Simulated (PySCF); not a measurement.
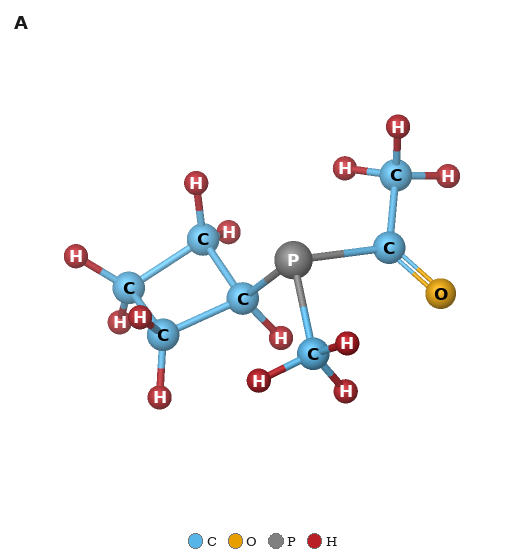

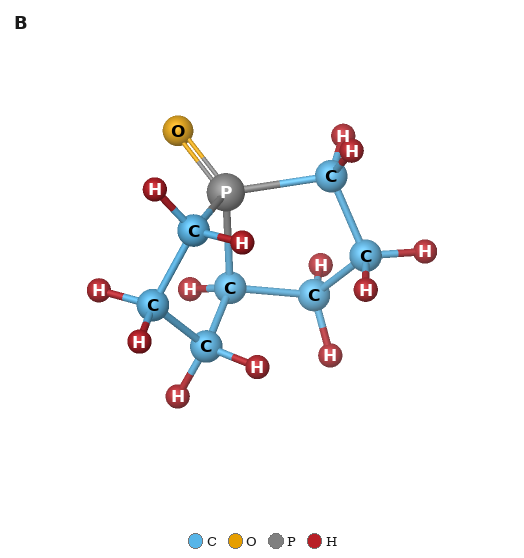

2 stationary structures of one formula. Geometries: GFN2-xTB. Electronic energies: PBE0/pcSseg-1 (PySCF 2.14.0), without zero-point energy. No frequency run is at hand to confirm each as a minimum. Each is one conformer, not always the lowest.

> Which structure is the most stable?

B is lowest; A lies 45.0 kcal/mol above it. A is `CC(=O)P(C)C1CCC1`, B is `O=[P@]12CCC[C@H]1CCC2`.

The geometry is semi-empirical. Around P such bond lengths and angles can be off by a tenth of an ångström or more and by several degrees, and values that hang on the shape move with them.

Cost: of two timed runs behind this (PBE0/pcSseg-1 NMR shielding; inputs of 22 atoms), the shorter took 58 s of wall time and the longer 61 s, on one thread of Arm Neoverse V1. The hosts were shared, so the times are rough.
